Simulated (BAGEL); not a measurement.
# GeH2F− (SMILES [F][GeH2-]): CASPT2(14,10)/6-31G(d) (density fitting with qzvpp-jkfit, spherical functions)

Aim: the energy change on altering one bond length of GeH2F− at CASPT2(14,10)/6-31G* (density fitting with qzvpp-jkfit, spherical functions), from 2 runs. 

Program for the calculation: BAGEL 1.2.2.

5 further runs of the same task are left out: 4 that didn't finish, 1 set aside as unsound or not needed.

## 1. The system as given

The species is GeH2F− (4 atoms), meant as a singlet with charge -1. As SMILES, `[F][GeH2-]`. Geometry: a GFN2-xTB relaxation, a rough one for these elements and not checked as a minimum.

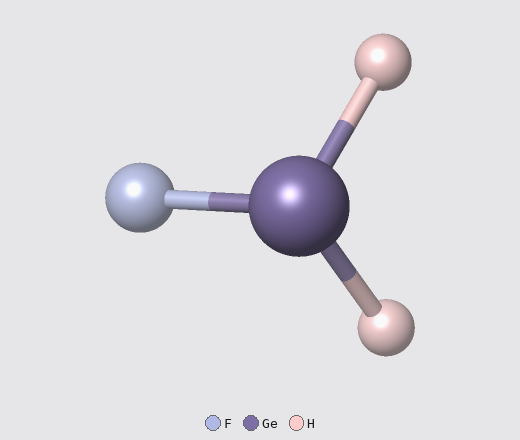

Viewed from a chosen angle; fluorine light blue, germanium purple, hydrogen pink.

## 2. The energy at CASPT2(14,10)/6-31G(d) (density fitting with qzvpp-jkfit, spherical functions)

Input file caspt2.json:

```json
{ "bagel": [

{
  "title": "molecule",
  "basis": "6-31gs.json",
  "df_basis": "qzvpp-jkfit",
  "angstrom": true,
  "geometry": [
    { "atom": "F", "xyz": [    0.083660,   -0.585730,    1.616660 ] },
    { "atom": "Ge", "xyz": [    0.551710,   -0.433670,   -0.262640 ] },
    { "atom": "H", "xyz": [   -1.254550,   -0.490040,   -0.992470 ] },
    { "atom": "H", "xyz": [    0.619180,    1.509430,   -0.361540 ] }
  ]
},
{
  "title": "hf",
  "charge": -1
},
{
  "title": "casscf",
  "nstate": 1,
  "nact": 10,
  "nclosed": 15,
  "charge": -1,
  "maxiter": 200,
  "natocc": true
},
{
  "title": "print",
  "file": "orbitals.molden",
  "orbitals": true
},
{
  "title": "smith",
  "method": "caspt2",
  "ms": true,
  "xms": true,
  "sssr": true,
  "shift": 0.0,
  "ncore": 10
}

]}
```

The basis set 6-31G* is read from a file made from the Basis Set Exchange's data (not shown).

Launch:

```console
$ BAGEL_NUM_THREADS=1 BAGEL caspt2.json > caspt2.out
```

The log of the run:

```text
* using 1 threads per process

  ===============================================================
  ===============================================================

  *** Geometry ***

  { "atom" : "F", "xyz" : [      0.158094,     -1.106869,      3.055045 ] },
  { "atom" : "Ge", "xyz" : [      1.042581,     -0.819518,     -0.496318 ] },
  { "atom" : "H", "xyz" : [     -2.370756,     -0.926041,     -1.875496 ] },
  { "atom" : "H", "xyz" : [      1.170081,      2.852409,     -0.683212 ] },

  Number of auxiliary basis functions:      379

  Since a DF basis is specified, we compute 2- and 3-index integrals:
    o Being stored without compression. Storage requirement is 0.008 GB

  Number of basis functions:       50
  Number of electrons      :       43

    * METHOD: MOLECULE                             0.11

  *** RHF ***

  === Nuclear Repulsion ===
    99.2737526979

      * DIIS with orbital gradients will be used.

  === RHF iteration (6-31gs.json) ===
      0      -2175.49905806          0.02443578           0.03
      1      -2175.57988568          0.01856938           0.02
      2      -2175.65022477          0.00137579           0.02
      3      -2175.65153922          0.00052256           0.02
      4      -2175.65171514          0.00024138           0.02
      5      -2175.65175715          0.00006478           0.02
[... 7 lines of this table left out ...]
     13      -2175.65176188          0.00000001           0.02
     14      -2175.65176188          0.00000000           0.02
    * SCF iteration converged.

    * Permanent dipole moment:
           (   -0.665627,     0.526597,     0.294736) a.u.

    * METHOD: HF                                   0.50

  ---------------------------
      CASSCF calculation
  ---------------------------

    * nstate   :      1
    * nclosed  :     15
    * nact     :     10
    * nvirt    :     25
  === CASSCF iteration (6-31gs.json) ===

    * Using the second-order algorithm

      0  0     -2175.67080930     2.32e-03      0.25

      1  0     -2175.70741963     3.50e-03      0.31

      2  0     -2175.71744847     1.71e-03      0.32

[... 93 lines of this table left out ...]

     50  0     -2175.71980465     9.64e-09      0.31

    * Second-order optimization converged. *

     guess   0:   closed 1111111...           open ..........

  === FCI iteration ===

      0  0     -2175.64815160     2.69e-03      0.01
      1  0     -2175.71122439     1.15e-03      0.01
      2  0     -2175.71857343     4.75e-04      0.01
      3  0     -2175.71963570     1.88e-04      0.01
      4  0     -2175.71977950     6.79e-05      0.01
      5  0     -2175.71980078     2.58e-05      0.01
[... 11 lines of this table left out ...]
     17  0     -2175.71980465     1.14e-10      0.01
     18  0 *   -2175.71980465     3.78e-11      0.01

     * ci vector, state   0, <S^2> = -0.0000
       2222222...    -0.9699884688
       2222.22..2     0.0838203281
       222222..2.     0.0779345562
       22222.22..     0.0736138015
       222222.2..     0.0701521922
       22222abab.     0.0655463792
       22222baba.     0.0655463792
       22222baab.     0.0653967650
       22222abba.     0.0653967650
       22222.2.2.     0.0545703803

    * METHOD: CASSCF                              17.02

    * METHOD: PRINT                                0.00

  === SMITH program ===

    * freezing 10 orbitals

    * Approximate memory requirement for SMITH calulation per MPI process:
      o Storage requirement for T-amplitude, lambda, and residual is 0.00 GB
      o Storage requirement for MO integrals is 0.00 GB
    * Calculating and saving rdm4f

    * Zeroth order energy : state  0       -6.1828577708

    * CASPT2 iteration is performed using redundant basis

      ---- iteration ----

        0    -0.36653527     0.01280608      0.25
        1    -0.36957855     0.00181996      0.25
        2    -0.36973610     0.00032991      0.24
        3    -0.36973989     0.00006706      0.25
        4    -0.36974021     0.00001680      0.25
        5    -0.36974022     0.00000385      0.25
        6    -0.36974023     0.00000099      0.25

      -------------------

    * CASPT2 energy : state  0    -2176.0895448776
        reference weight              0.9241398664

    * METHOD: SMITH                                9.26

  ===============================================================
```

Run time: 27 s. Hardware: 1 thread of Arm Neoverse V2, shared host; peak memory 1.7 GiB.

## 3. The distorted shape

Input file input.json:

```json
{ "bagel": [

{
  "title": "molecule",
  "basis": "6-31gs.json",
  "df_basis": "qzvpp-jkfit",
  "angstrom": true,
  "geometry": [
    { "atom": "F", "xyz": [   -0.150364,   -0.661760,    2.556307 ] },
    { "atom": "Ge", "xyz": [    0.551710,   -0.433670,   -0.262640 ] },
    { "atom": "H", "xyz": [   -1.254550,   -0.490040,   -0.992470 ] },
    { "atom": "H", "xyz": [    0.619180,    1.509430,   -0.361540 ] }
  ]
},
{ "title": "hf", "charge": -1 },
{ "title": "casscf", "nstate": 1, "nact": 10, "nclosed": 15, "charge": -1, "maxiter": 200, "natocc": true },
{ "title": "print", "file": "orbitals.molden", "orbitals": true },
{ "title": "smith", "method": "caspt2", "ms": true, "xms": true, "sssr": true, "shift": 0.0, "ncore": 10 }

]}
```

The basis set 6-31G* is read from a file made from the Basis Set Exchange's data (not shown).

Launch:

```console
$ BAGEL_NUM_THREADS=1 BAGEL input.json > input.out
```

The log of the run:

```text
* using 1 threads per process

  ===============================================================
  ===============================================================

  *** Geometry ***

  { "atom" : "F", "xyz" : [     -0.284147,     -1.250545,      4.830720 ] },
  { "atom" : "Ge", "xyz" : [      1.042581,     -0.819518,     -0.496318 ] },
  { "atom" : "H", "xyz" : [     -2.370756,     -0.926041,     -1.875496 ] },
  { "atom" : "H", "xyz" : [      1.170081,      2.852409,     -0.683212 ] },

  Number of auxiliary basis functions:      379

  Since a DF basis is specified, we compute 2- and 3-index integrals:
    o Being stored without compression. Storage requirement is 0.008 GB

  Number of basis functions:       50
  Number of electrons      :       43

    * METHOD: MOLECULE                             0.10

  *** RHF ***

  === Nuclear Repulsion ===
    72.4365623218

      * DIIS with orbital gradients will be used.

  === RHF iteration (6-31gs.json) ===
      0      -2175.36752338          0.02491009           0.03
      1      -2175.42133939          0.02331791           0.03
      2      -2175.55604039          0.00149233           0.02
[... 12 lines of this table left out ...]
     15      -2175.55779347          0.00000001           0.02
    * SCF iteration converged.

    * Permanent dipole moment:
           (   -1.149645,     0.254226,     2.604936) a.u.

    * METHOD: HF                                   0.53

  ---------------------------
      CASSCF calculation
  ---------------------------

    * nstate   :      1
    * nclosed  :     15
    * nact     :     10
    * nvirt    :     25
  === CASSCF iteration (6-31gs.json) ===

    * Using the second-order algorithm

      0  0     -2175.58482865     3.91e-03      0.33

      1  0     -2175.61762241     4.67e-03      0.33
[... 113 lines of this table left out ...]
     58  0     -2175.62754589     9.97e-09      0.31

    * Second-order optimization converged. *

     guess   0:   closed 1111111...           open ..........

  === FCI iteration ===

      0  0     -2175.54787483     2.32e-03      0.01
      1  0     -2175.61650981     9.64e-04      0.01
      2  0     -2175.62602082     3.93e-04      0.01
[... 16 lines of this table left out ...]
     19  0 *   -2175.62754589     4.02e-11      0.01

     * ci vector, state   0, <S^2> = -0.0000
       2222222...     0.9558284403
       22222.22..    -0.1006372481
       222222..2.    -0.0946415626
       22222.2b.a     0.0783669890
       22222.2a.b     0.0783669890
       2222.22.2.    -0.0670776006
       22222.2..2    -0.0617292950
       2222a2b.ba     0.0562943810
       2222b2a.ab     0.0562943810
       2222b2a.ba     0.0560116275
       2222a2b.ab     0.0560116275
       2222a2bab.     0.0553872677
       2222b2aba.     0.0553872677
       2222a2bba.     0.0537941864
       2222b2aab.     0.0537941864

    * METHOD: CASSCF                              20.11

    * METHOD: PRINT                                0.00

  === SMITH program ===

    * freezing 10 orbitals

    * Approximate memory requirement for SMITH calulation per MPI process:
      o Storage requirement for T-amplitude, lambda, and residual is 0.00 GB
      o Storage requirement for MO integrals is 0.00 GB
    * Calculating and saving rdm4f

    * Zeroth order energy : state  0       -5.4522361522

    * CASPT2 iteration is performed using redundant basis

      ---- iteration ----

        0    -0.37134498     0.01269617      0.24
        1    -0.37441254     0.00169854      0.24
        2    -0.37458256     0.00039534      0.24
        3    -0.37458709     0.00007078      0.25
        4    -0.37458742     0.00001578      0.25
        5    -0.37458743     0.00000275      0.25
        6    -0.37458743     0.00000069      0.25

      -------------------

    * CASPT2 energy : state  0    -2176.0021333192
        reference weight              0.9208724354

    * METHOD: SMITH                                9.03

  ===============================================================
```

It took 30 s on 1 thread of Arm Neoverse V2, shared host; peak memory 1.7 GiB.

## 4. Outcome

Level: CASPT2(14,10)/6-31G* (density fitting with qzvpp-jkfit, spherical functions), 10 core orbitals frozen.

| quantity | value |
| --- | --- |
| first shape: total energy | -2176.08954 Eh |
| distorted shape: total energy | -2176.00213 Eh |
| energy change with the F1–Ge2 bond stretched from 1.943 to 2.914 Å | 2.379 eV |

In words: With the F1–Ge2 bond stretched from 1.943 to 2.914 Å the energy rises by 2.38 eV (55 kcal/mol). The first shape isn't relaxed at this level, so the change isn't measured from a minimum.
